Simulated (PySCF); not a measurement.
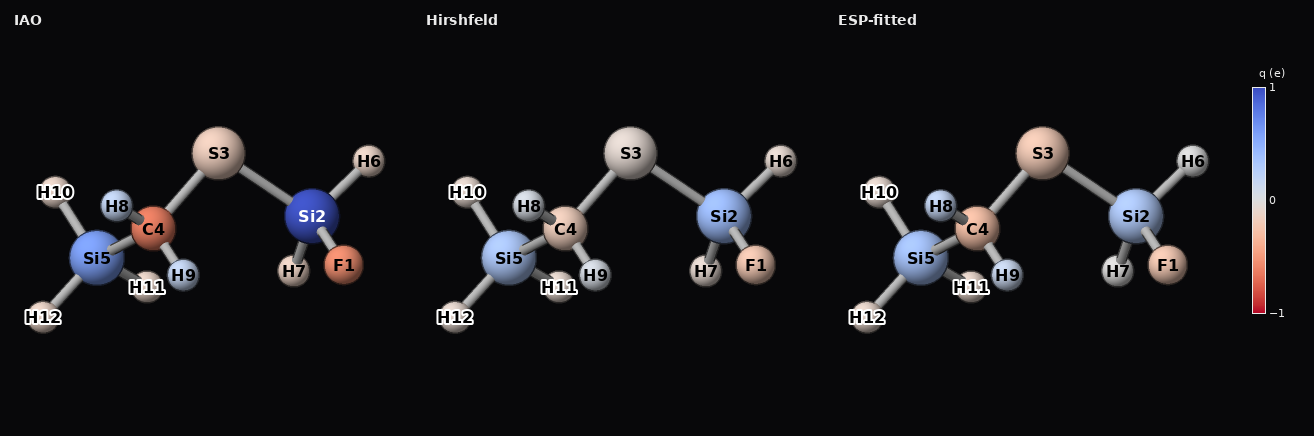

Atomic charges of one calculation by 3 schemes, on one colour scale. Computed geometry: PBE0-D3(BJ)/def2-SVP optimisation. No frequency run is at hand to confirm it as a minimum. Level of theory: PBE0/aug-cc-pVDZ (PySCF 2.14.0).

Which scheme gives the most polar picture (largest mean size of the charges)?

Answer. The IAO charges are the largest in size here, and the Hirshfeld charges the smallest.

On which atom do the schemes disagree most?

Answer. On Si2 (from 0.29 to 0.96 e).

List the charges (e), one line for each set of equivalent atoms.

```tsv
atom	IAO	Hirshfeld	ESP-fitted
F1	−0.54	−0.22	−0.22
Si2	0.96	0.38	0.29
S3	−0.16	−0.06	−0.20
C4	−0.61	−0.17	−0.27
Si5	0.58	0.30	0.34
H6	−0.11	−0.06	0.01
H7	−0.13	−0.07	−0.01
H8	0.18	0.05	0.17
H9	0.17	0.05	0.14
H10	−0.10	−0.07	−0.07
H11	−0.11	−0.07	−0.09
H12	−0.11	−0.07	−0.09
```

Cost: the PBE0/aug-cc-pVDZ NMR shielding run behind this (12 atoms in its input) needed 23 s on one thread of Arm Neoverse V1, with a peak memory of 0.92 GiB. The host was shared with other jobs.
